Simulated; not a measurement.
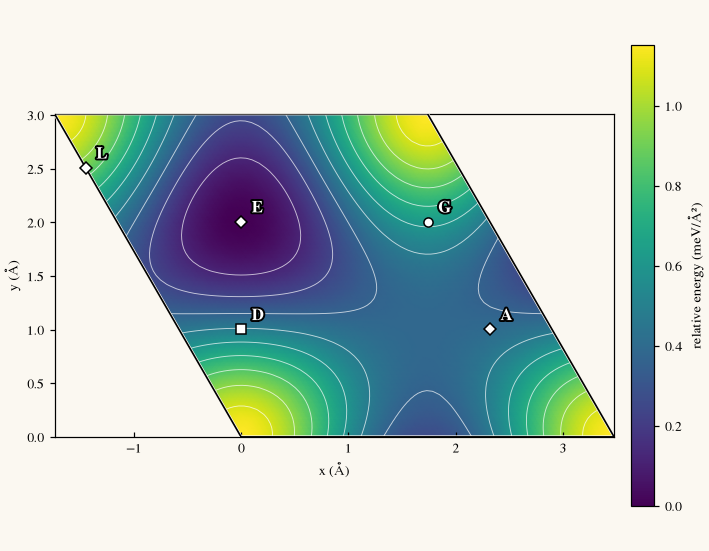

A bilayer of two PtSeS sheets of the 1H type, the upper one turned by 180 degrees about the normal (6 atoms in the cell). The upper layer of a bilayer is slid over the lower one; relaxed at each slide: nothing; the origin of the map has Se6 above S2; the distance between the facing planes is held at 3.48 Å. Places are given modulo a cell vector. The map is drawn in real space over the plane of the slide. The grid has 6 × 6 points; 10 points were computed and 26 follow by symmetry. All energies are given in meV/Å² relative to the lowest grid point. At a held distance the lowest stacking need not be the one that binds best once the distance relaxes. Method: DFT PBE+D3(BJ), scalar-relativistic, plane waves, PAW. Settings: cutoff 420 eV, k-mesh 12×12×1, gaussian smearing 0.1 eV, no spin polarisation.

The picture shows a smooth colour map with a few white contour lines, the outline of one cell of the plane, lettered points. Between grid points the surface is interpolated.

Question: Rank the lettered points by energy, lowest first.

Answer: E (0.00 meV/Å²), A (0.40 meV/Å²), D (0.49 meV/Å²), G (0.63 meV/Å²), L (0.90 meV/Å²).

Question: What kind of point is each of D, E: minimum, saddle, maximum or slope?

Answer: D: on a slope; E: minimum. (In these two coordinates alone; a stationary point may lie a little off the grid point.)

Run time: the run behind this (6 atoms in its input) took 4.9 min of wall time on one thread of Intel Xeon Platinum 8488C (Sapphire Rapids). The command was `dft run input.yaml --threads 1 --pin off --max-ram 3072MiB --backend cpu --events-out ev --progress --plain --runs-dir out`. The host was shared, and the program was a development build.
